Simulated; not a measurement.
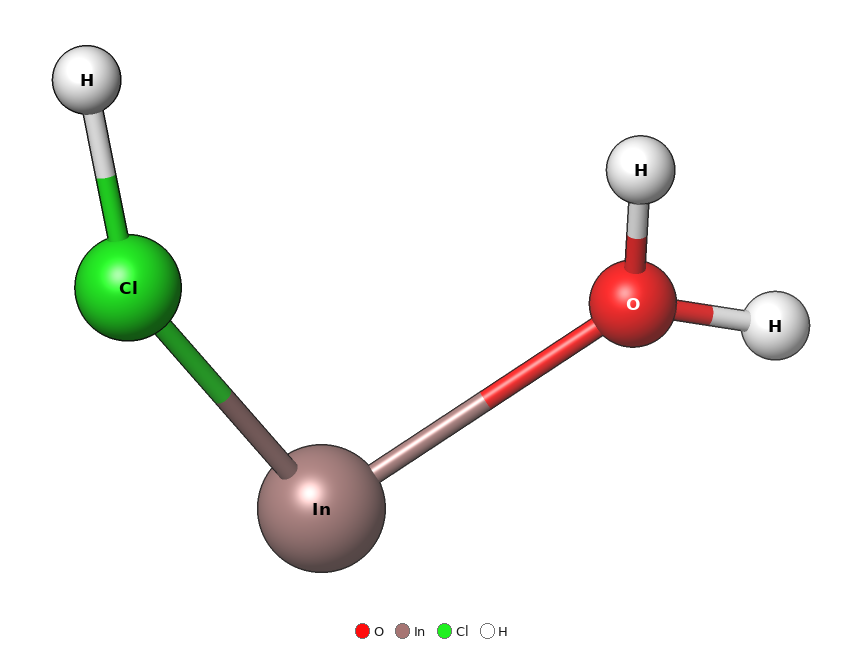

The structure as it stands in the input.

The calculation was set up as follows.

```yaml
crystal:
  periodic: [false, false, false]
  atoms:
    - {symbol: O, position_ang: [-0.381960, 0.683796, 0.681025]}
    - {symbol: In, position_ang: [0.671896, -0.729783, -0.699812]}
    - {symbol: Cl, position_ang: [-1.210754, -1.460668, -1.663456]}
    - {symbol: H, position_ang: [-1.344274, 0.772657, 0.675931]}
    - {symbol: H, position_ang: [-0.019665, 1.280968, 1.347533]}
    - {symbol: H, position_ang: [-2.423261, -1.142537, -2.107888]}
basis:
  gaussian: {orbitals: def2-SVP}
total_charge: 1
hamiltonian: {xc: pbe, dispersion: d4}
relax: {f_tol: 0.03, max_steps: 250}
```

It was started with:

```sh
dft run in.yaml --threads 2 --pin off --events-out ev --progress --plain --max-ram 4352MiB
```

Result (its end):

```
mean field -19774.63576238 eV, -726.7044605381 hartree, gradient 7.7e-6 eV, S^2 0.000000; 1 other end points of the search recorded, 0 dependent functions left out
the calculation of the forces begins
reference -19774.63579927 eV, -726.7044618938 hartree; 24, 24 occupied and 49, 49 virtual orbitals, 828 factors
Total energy: -19774.74039886 eV, -726.7083058577 hartree
Atom 0 at    -0.353003     0.683081     0.721753 Å, force     0.003867    -0.002245    -0.004894 eV/Å
Atom 1 at     1.105133    -0.529571    -0.833710 Å, force    -0.002901     0.000123    -0.000199 eV/Å
Atom 2 at    -1.836131    -1.507361    -1.300261 Å, force    -0.000039     0.000838    -0.001316 eV/Å
Atom 3 at    -1.329207     0.618790     0.697963 Å, force     0.001944     0.003891     0.005137 eV/Å
Atom 4 at    -0.140815     1.287683     1.461114 Å, force    -0.005341    -0.002040    -0.000870 eV/Å
Atom 5 at    -2.153995    -1.148188    -2.513526 Å, force     0.002470    -0.000566     0.002141 eV/Å
Dipole moment:    -0.213558     0.471901     0.165009 e Å
```

Timing: the calculation behind this (6 atoms in its input) took 21 s of wall time on 2 threads of Arm Neoverse V2. The host was shared, and the program was a development build.
